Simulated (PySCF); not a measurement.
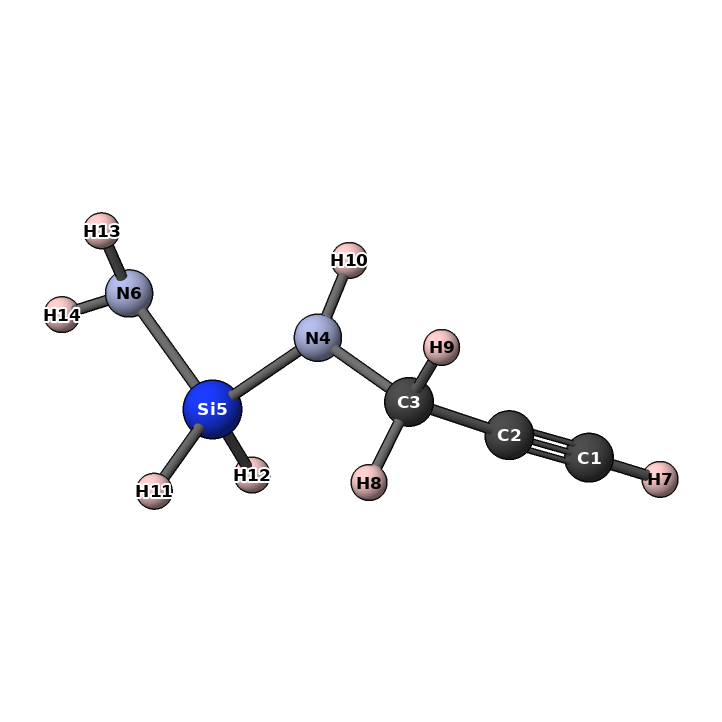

The questions are on isotropic NMR shieldings of the H atoms. The geometry was computed by an optimisation with GFN2-xTB. No frequency run is at hand to confirm it as a minimum. Level of theory: GIAO PBE0/pcSseg-1 NMR shielding, non-relativistic, gas phase (PySCF 2.14.0).

Q: Which H atom is the most shielded (lowest chemical shift)?

A: H14 (31.78 ppm).

Q: Which H atom is the least shielded (highest chemical shift)?

A: H12 (26.52 ppm).

Q: How wide is the range of H shifts?

A: 5.26 ppm.

List the isotropic NMR shieldings of the H atoms.

```
atom  σ (ppm)
  H7    29.99
  H8    28.17
  H9    27.82
 H10    31.28
 H11    26.61
 H12    26.52
 H13    31.49
 H14    31.78
```

The geometry is semi-empirical. Around Si such bond lengths and angles can be off by a tenth of an ångström or more and by several degrees, and values that hang on the shape move with them.

The PBE0/pcSseg-1 NMR shielding run behind this (14 atoms in its input) took 30 s on one thread of Arm Neoverse N1, with a peak memory of 0.71 GiB. The host was shared with other jobs, which can slow a run.
